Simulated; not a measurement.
CH3NOSi (SMILES N#CO[SiH3])

```xyz
7

N     2.1959   -1.6506    0.8459
C     1.1636   -1.0520    0.8205
O     0.0112   -0.4267    0.8829
Si   -0.7054    0.6004   -0.4193
H    -0.9090   -0.2591   -1.6425
H    -1.9952    1.0430    0.2056
H     0.2388    1.7449   -0.6931
```

Theory: RKS PBE-D4/6-31G.

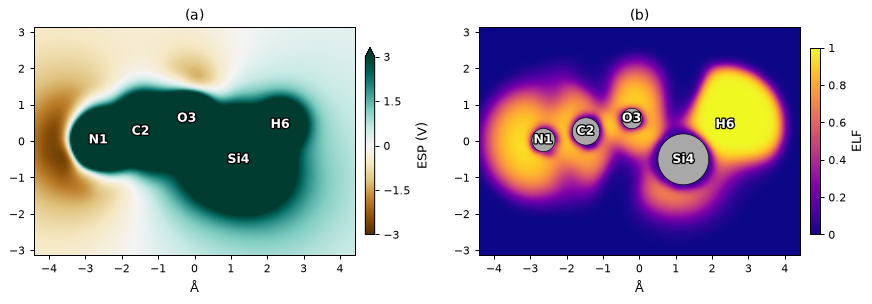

Figure 1. (a) electrostatic potential; (b) ELF on the plane of atoms C2, O3 and Si4. Grey discs cover the atomic cores in the ELF map.

Describe what can be read from this map.

Atoms in the plane: N, C, O, Si and H. C–N (1.19 Å): the ELF peaks at about 0.85 between the atoms: a multiple bond. C–O (1.31 Å): the ELF peaks at about 0.90 between the atoms (a polar covalent bond). Si–O (1.81 Å): the ELF peaks at about 0.85 between the atoms (a polar covalent bond). Si–H (1.50 Å): the ELF climbs to about 1 towards the hydrogen, as it does in any bond to H. The ELF also peaks beside N1 and O3, away from the bonds: lone-pair regions. In this plane, outside the dense part of the molecule, the potential is most negative (−2.7 V) near N1.

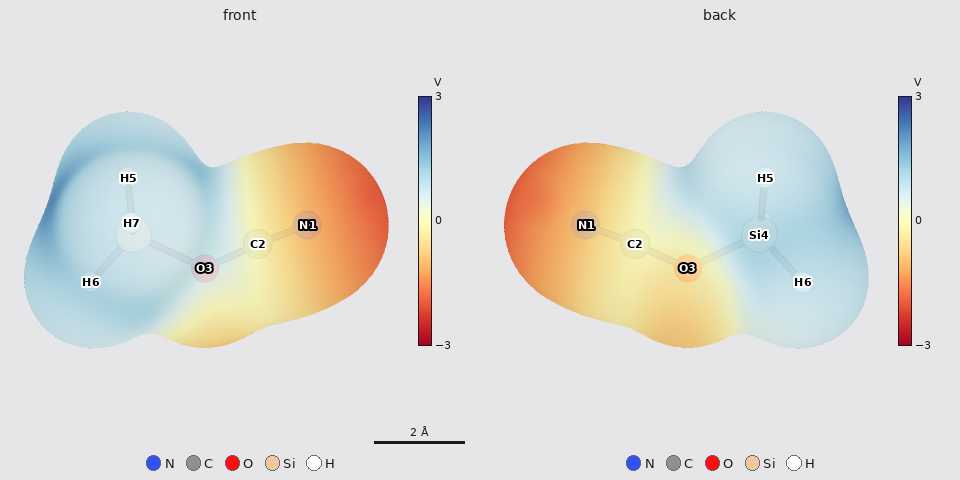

Figure 2. The molecular electrostatic potential painted on the density surface at 0.001 e/bohr³, seen from the front and from behind; red is negative and blue positive.

Which sites attract a positive test charge, and which a negative one?

A positive charge is drawn to the negative regions and a negative charge to the positive ones. The most negative region (about −1.9 V) lies over N1, the most positive (about +2.0 V) over Si4. N1 is a likely acceptor of a hydrogen bond.

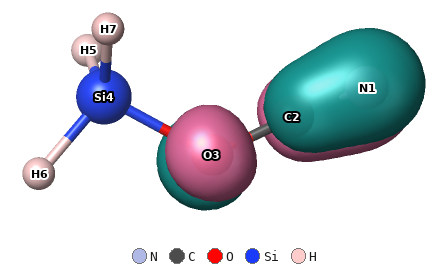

Figure 3. The HOMO at ±0.15 Å⁻³ᐟ² (teal and pink are the two phases), seen across its widest extent.

Where does this orbital lie, and at what energy?

Its weight (Hirshfeld) is mainly on N1 (about 45 %), O3 (about 30 %) and C2 (about 20 %); largely a combination of lone pairs on N1 and O3. Its energy is −6.79 eV.

Cost: the PBE-D4/6-31G relaxation behind this (7 atoms in its input) took 33 s on one thread of Arm Neoverse V1, with a peak memory of 0.14 GiB. Launch command: `dft run input.yaml --threads 1 --pin off --max-ram 2048MiB --backend cpu --events-out ev --progress --plain --runs-dir out`. The host was shared with other jobs. The program was a development build.
